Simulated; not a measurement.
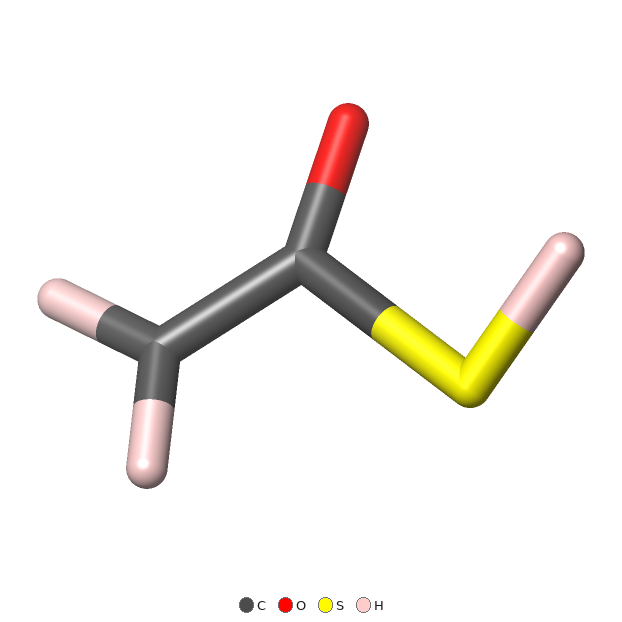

Starting geometry of the run.

Input file:

```yaml
crystal:
  periodic: [false, false, false]
  atoms:
    - {symbol: C, position_ang: [-0.901105, 0.372547, 0.670739]}
    - {symbol: C, position_ang: [0.365245, 0.039849, 0.238416]}
    - {symbol: O, position_ang: [1.485281, -0.029080, 0.770945]}
    - {symbol: S, position_ang: [0.325047, -0.380280, -1.718995]}
    - {symbol: H, position_ang: [-1.770277, 0.314986, 0.004701]}
    - {symbol: H, position_ang: [-1.040928, 0.683106, 1.717297]}
    - {symbol: H, position_ang: [1.536735, -1.001127, -1.683102]}
basis:
  gaussian: {orbitals: def2-TZVPD}
total_charge: -1
hamiltonian: {xc: pbe0, dispersion: d4}
relax: {f_tol: 0.005, max_steps: 200}
```

Command:

```sh
dft run in.yaml --threads 2 --pin off --events-out ev --progress --plain --max-ram 4352MiB
```

Output (its end):

```
mean field -14999.35759604 eV, -551.2162247247 hartree, gradient 7.6e-6 eV, S^2 0.000000; 1 other end points of the search recorded, 0 dependent functions left out
the calculation of the forces begins
reference -14999.35763985 eV, -551.2162263349 hartree; 20, 20 occupied and 167, 167 virtual orbitals, 1000 factors
Total energy: -14999.48885354 eV, -551.2210483491 hartree
Atom 0 at    -0.891441     0.370469     0.659012 Å, force    -0.000579    -0.000318    -0.000796 eV/Å
Atom 1 at     0.353762     0.025136     0.217941 Å, force     0.001378    -0.000028     0.000150 eV/Å
Atom 2 at     1.462356    -0.048322     0.748128 Å, force    -0.000607    -0.000072    -0.000644 eV/Å
Atom 3 at     0.309126    -0.406517    -1.668467 Å, force    -0.000216     0.000005    -0.000118 eV/Å
Atom 4 at    -1.752247     0.323488     0.006331 Å, force    -0.000088     0.000206     0.000151 eV/Å
Atom 5 at    -1.017719     0.681058     1.690880 Å, force     0.000125     0.000047     0.000547 eV/Å
Atom 6 at     1.536160    -0.945310    -1.653824 Å, force    -0.000013     0.000160     0.000711 eV/Å
Dipole moment:    -0.088340    -0.098631    -0.305861 e Å
```

Time and hardware: the PBE0-D4/def2-TZVPD run behind this (7 atoms in its input) took 34 s (wall time) on 2 threads of Arm Neoverse V2. The host was shared with other jobs. The program was a development build.
